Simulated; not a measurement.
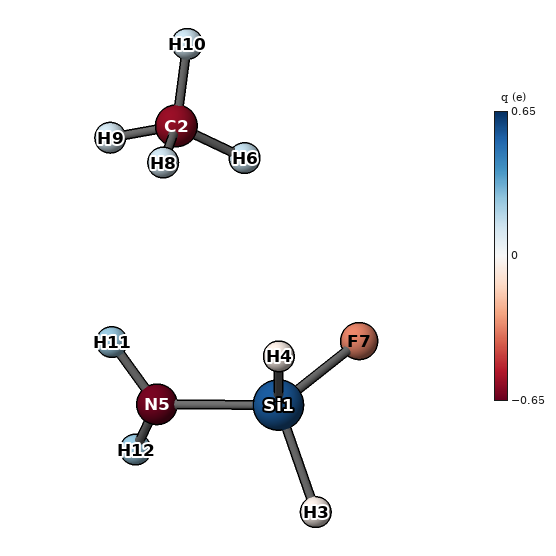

Atoms are coloured by their Mulliken charges. The computed structure is the end point of a PBE0-D4/def2-TZVP optimisation. No frequency run is at hand to confirm it as a minimum. Level of theory: RKS PBE0-D4/def2-TZVP.

### Which atom carries the highest charge (most positive or least negative)?

Si1 (0.55 e).

### And the lowest?

N5 (−0.62 e).

Give the Mulliken charges atom by atom.

```
atom  value (e)
 Si1       0.55
  C2      −0.56
  H3      −0.04
  H4      −0.05
  N5      −0.62
  H6       0.16
  F7      −0.32
  H8       0.13
  H9       0.13
 H10       0.14
 H11       0.25
 H12       0.25
```

Mulliken values depend strongly on the basis set and can even reverse the polarity of a bond.

Timing: the PBE0-D4/def2-TZVP run behind this (12 atoms in its input) took 98 s of wall time on 4 threads (processor not recorded). The program was a development build.
